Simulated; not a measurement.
**Run report: Ir, single-point calculation**

The run: single-point calculation of Ir (P6₃/mmc, 4 atoms in the cell). Method and program: DFT PBEsol, scalar-relativistic, plane waves, PAW, no spin polarisation.

The structure was built on a prototype by a generator; it need not be a known phase. It belongs to a series of runs on one base structure; here: lonsdaleite type (P6_3/mmc, No. 194). Figures and captions count atoms from 1; the log counts them from 0 in places.

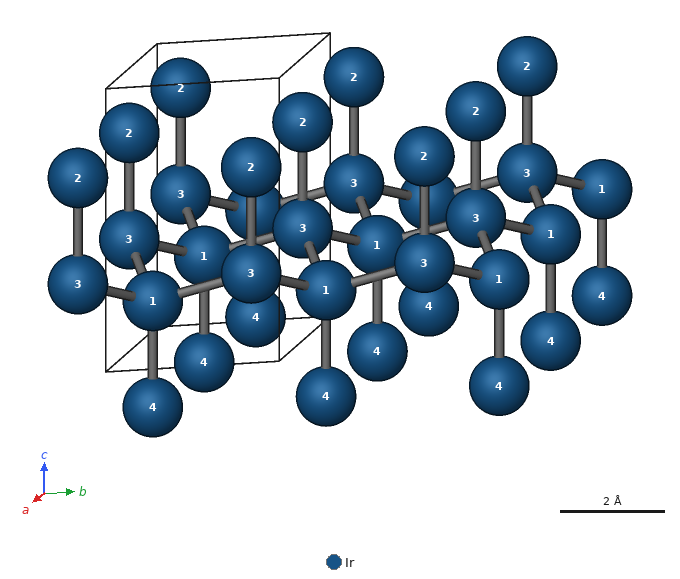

The structure (ball-and-stick view of the cell of the calculation, repeated 3 × 3 × 1, seen slightly off an axis; atoms are numbered from 1 in the order of the input). Near neighbours in the crystal (not all of them lie inside the picture): Ir has 4 Ir at 2.11 to 2.13 Å.

Input:
```yaml
crystal:
  lattice:
    - [3.441281868, 0.0, 0.0]
    - [-1.720640934, 2.9802375193, 0.0]
    - [0.0, 0.0, 5.6781150822]
  atoms:
    - { symbol: Ir, position: [0.3333333333, 0.6666666667, 0.4375] }
    - { symbol: Ir, position: [0.6666666667, 0.3333333333, 0.9375] }
    - { symbol: Ir, position: [0.6666666667, 0.3333333333, 0.5625] }
    - { symbol: Ir, position: [0.3333333333, 0.6666666667, 0.0625] }
basis:
  ecutwfc: 420
kpoints:
  mp_grid: { grid: [6, 6, 4] }
hamiltonian:
  xc: pbesol
scf:
  occupations: { method: gaussian, width: 0.1 }
  lower_state_search: "off"
output:
  forces: true
  stress: true
  eigenvalues: true
```

What the program printed:
```
Engine: dft, x86_64-unknown-linux-gnu
Pseudopotentials: kind: paw
Pseudopotential: Ir, paw, valence charge 17, recommended cutoff 420 eV (normal), Ir.paw
Functional definition: PBEsol
  exchange = pbesol_x
  correlation = pbesol_c
Crystal: 4 atoms, lattice volume = 58.234 Å³
Basis set: ecut = 420 eV, 1123 PW (Γ), exchange–correlation on 48×48×80 points (8 copies of the dense FFT grid, shifted against one another)
Bands: 41, of which v1, the nominal top of the filled ones, is band 34 counted from 1 (33 counted from 0)
Symmetry: 24 space group operations
Space group: P63/mmc (ITA 194), of the structure as read, at distance tolerance 3.9e-5 Å
k-points: 21 of 144
Non-local potential: Ir, projectors of the file, l = 0: 3, l = 1: 2, l = 2: 2, l = 3: 1
PAW form: soft (Blöchl's): semilocal exchange-correlation on the pseudo side does not see the compensation charge
PAW frozen core: Ir, regenerated for the run's functional, and the local potential with it (the file was generated under x = pbe(κ = 0.804, μ = 0.2195149727645171), c = pbe(β = 0.06672455060314922))
PAW one-centre angular grid: Ir, 590 points (default); XC on 64 Gauss nodes
Initial density: superposition of atomic densities (neutral atoms: chi_scale 0, normalization atom), corrected by the library's trained network
Initial wavefunctions: pseudopotential atomic-orbital guess
Functional: x = pbesol(κ = 0.804, μ = 0.12345679012345678), c = pbesol(β = 0.046)
SCF iter   1: F=—  HF=-47181.062750 eV  |F-HF|=—  |Δ(HF+E_count)|=         —  Δρ=1.57e-2  dr2=1.50e-1  ethr=1.77e-3  ⟨swp⟩=5.7  Hψ=3152  notcnv=0
preconditioner: auto → Kerker (q_TF=auto, 2.800 Å⁻¹)  [metal: Δε(μ)=0.033 eV  Ē_g=8.939 eV  σ=0.100 eV  W_gap=0.18  n_scr=22 (ndim 8)  ℏωp=29.2 eV  f_vac=0.000  D(μ)=4.10/eV (n_scr^D=36)]
SCF iter   2: F=—  HF=-47181.017025 eV  |F-HF|=—  |Δ(HF+E_count)|=   4.57e-2  Δρ=9.22e-3  dr2=5.38e-2  ethr=2.21e-4  ⟨swp⟩=1.0  Hψ=1029  notcnv=0
SCF iter   3: F=—  HF=-47180.996148 eV  |F-HF|=—  |Δ(HF+E_count)|=   2.09e-2  Δρ=1.42e-3  dr2=1.14e-3  ethr=7.91e-5  ⟨swp⟩=2.0  Hψ=1204  notcnv=0
SCF iter   4: F=—  HF=-47180.995876 eV  |F-HF|=—  |Δ(HF+E_count)|=   2.72e-4  Δρ=3.37e-4  dr2=7.59e-5  ethr=1.67e-6  ⟨swp⟩=2.5  Hψ=1270  notcnv=0
SCF iter   5: F=—  HF=-47180.995902 eV  |F-HF|=—  |Δ(HF+E_count)|=   2.60e-5  Δρ=8.39e-5  dr2=3.04e-6  ethr=1.12e-7  ⟨swp⟩=2.1  Hψ=1184  notcnv=0
SCF iter   6: F=—  HF=-47180.995903 eV  |F-HF|=—  |Δ(HF+E_count)|=   1.14e-6  Δρ=1.63e-5  dr2=1.42e-7  ethr=4.46e-9  ⟨swp⟩=2.3  Hψ=1137  notcnv=0
SCF iter   7: F=-47180.995903 eV  HF=-47180.995903 eV  |F-HF|=2.12e-9  |Δ(HF+E_count)|=   3.47e-8  Δρ=4.29e-6  dr2=1.23e-8  ethr=1.47e-10  ⟨swp⟩=8.5  Hψ=3201  notcnv=0
SCF 1 converged in 7 iterations: F = -47180.995903 eV  dr2 = 1.23e-8
  greatest PAW one-centre occupation: 1.004 electrons in one spin orbital (limit 2), on the Ir atom at site 3 (counted from 0), in its partial waves of l = 1
SCF converged after 7 iterations
Free energy (F): -47180.995903 eV
Harris-Foulkes:  -47180.995903 eV  (|F-HF|=2.12e-9)
Internal energy: -47180.978022 eV  (E = F + TS)
E sigma→0 (E₀):  -47180.986962 eV
Entropy (-TS):   -0.017881 eV (-4.470 meV/atom)
Fermi energy:    25.587358 eV
--- Per-component energies (eV) ---
  E_band       = -453.972449
  E_kinetic    = 2555.851962
  E_local      = -5731.519177  (includes V_loc(G=0)·N_el)
  E_nonlocal   = 327.094789
  E_hartree    = 2285.405964
  E_xc         = -1081.075717
  E_vxc        = -1218.565866  (∫ρ·V_xc dr)
  E_paw        = -36369.863657  (= ΣΔE_a)
  E_vpaw       = -957.641927  (= ΣTr[D̂ρ^β])
  E_aug_tail   = 0.000250  (compensation charges beyond the density's cutoff)
  E_ewald      = -9167.933576
  E_core_change = 1.061139  (= ΣΔE_core)
  E_smearing   = -0.017881  (= −TS)
  E_closure    = 0.000000  (closes the sum)
  Σ components = -47180.995903   (vs F -47180.995903, Δ=0.00e0)
--- Forces (eV/Å), atoms counted from 1 ---
  atom   1  Ir     0.00000000     0.00000000    -0.80736500
  atom   2  Ir    -0.00000000    -0.00000000    -0.80736500
  atom   3  Ir    -0.00000000    -0.00000000     0.80736500
  atom   4  Ir     0.00000000    -0.00000000     0.80736500
  max |Σ_I F_I| component: 1.50e-17 eV/Å
--- Stress (GPa, compression-positive) ---
      180.063341       0.000000       0.000000
        0.000000     180.063341       0.000000
        0.000000       0.000000     169.848263
  P = ⅓ Tr σ = 176.6583 GPa (1766.583 kbar)
--- Band table (eV; the first three rows and the last of 21) ---
  k-point 0: bands = ["-68.8824", "-68.6690", "-68.1633", "-67.9414", "-26.8264", "-26.8264", "-26.6151", "-26.6151", "-26.4940", "-26.4623", "-24.5908", "-24.5693", "-24.5494", "-24.5494", "-24.3058", "-24.3058", "14.3499", "16.4456", "16.4456", "17.2552", "17.3803", "17.3803", "17.6464", "18.4510", "18.5422", "18.5422", "19.3194", "19.3194", "22.2847", "22.5412", "22.5412", "23.0457", "23.9126", "23.9126", "26.5912", "26.5912", "27.7901", "27.7901", "28.5825", "34.7098", "37.0830"]
  k-point 1: bands = ["-68.8578", "-68.7105", "-68.1206", "-67.9672", "-26.7981", "-26.7981", "-26.6490", "-26.6490", "-26.4853", "-26.4628", "-24.5930", "-24.5777", "-24.5108", "-24.5108", "-24.3389", "-24.3389", "14.7628", "16.6735", "16.6735", "16.8677", "17.5269", "17.5269", "17.9646", "18.2210", "18.2210", "18.5377", "18.9443", "18.9443", "21.5888", "22.2860", "22.9195", "22.9195", "23.9143", "23.9143", "26.7038", "26.7038", "27.5955", "27.5955", "30.0550", "34.7562", "36.9209"]
  k-point 2: bands = ["-68.7917", "-68.7917", "-68.0364", "-68.0364", "-26.7263", "-26.7263", "-26.7263", "-26.7263", "-26.4699", "-26.4699", "-24.5908", "-24.5908", "-24.4222", "-24.4222", "-24.4222", "-24.4222", "15.8063", "15.8063", "17.2615", "17.2615", "17.2615", "17.2615", "18.2792", "18.2792", "18.2792", "18.2792", "18.5353", "18.5353", "21.2356", "21.2356", "23.5761", "23.5761", "23.5761", "23.5761", "27.1209", "27.1209", "27.1209", "27.1209", "32.9625", "32.9625", "36.3262"]
  k-point 20: bands = ["-68.5260", "-68.5260", "-68.3090", "-68.3090", "-27.0840", "-27.0840", "-26.8586", "-26.8586", "-26.0902", "-26.0902", "-25.0541", "-25.0541", "-24.1701", "-24.1701", "-24.0357", "-24.0357", "15.9520", "15.9520", "16.9607", "16.9607", "17.8687", "17.8687", "18.5521", "18.5521", "19.4313", "19.4313", "19.4350", "19.4350", "22.2629", "22.2629", "22.3412", "22.3412", "25.8884", "25.8884", "26.3615", "26.3615", "26.5227", "26.5227", "28.9987", "28.9987", "29.3867"]
```

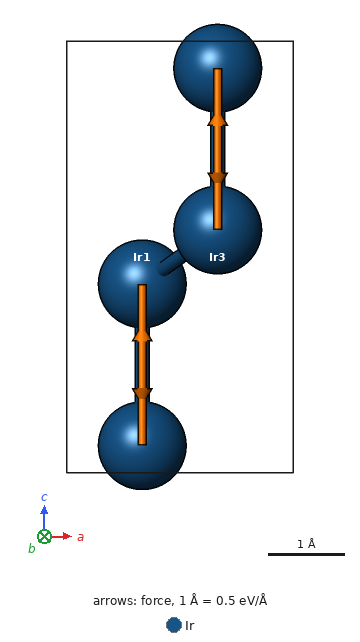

Forces on the atoms as orange arrows (ball-and-stick view of the cell of the calculation, along the b axis; atoms are numbered from 1 in the order of the input). The largest act on all 4 Ir atoms (0.81 eV/Å). The geometry is not a stationary point of this energy.

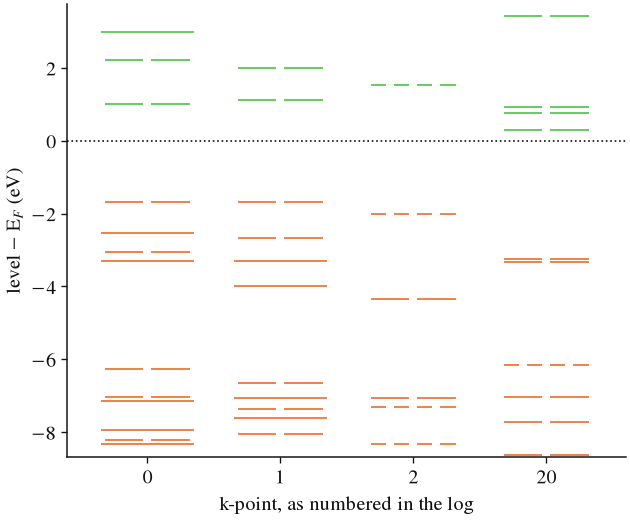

Kohn–Sham levels near the Fermi level (dotted) at the few k-points that the log prints; levels within 0.02 eV of each other stand side by side. The system is metallic on the full mesh.

Summary:

- outcome: converged
- space group (tolerance 0.01 Å): P6₃/mmc (194)
- electrons treated: 68
- free energy: −47180.9959 eV
- Fermi energy: 25.587 eV
- gap on the k-point mesh: none (metallic)
- pressure: 176.66 GPa
- largest force (length of the vector): 0.807 eV/Å
- hardware: 1 thread of an x86-64 CPU, shared host
- wall time: 1.5 s
- peak memory: 0.38 GiB

Remarks:

Spin–orbit coupling is left out, which matters for Ir. The cell is under a pressure of 177 GPa at this level, so it is not at its equilibrium volume.
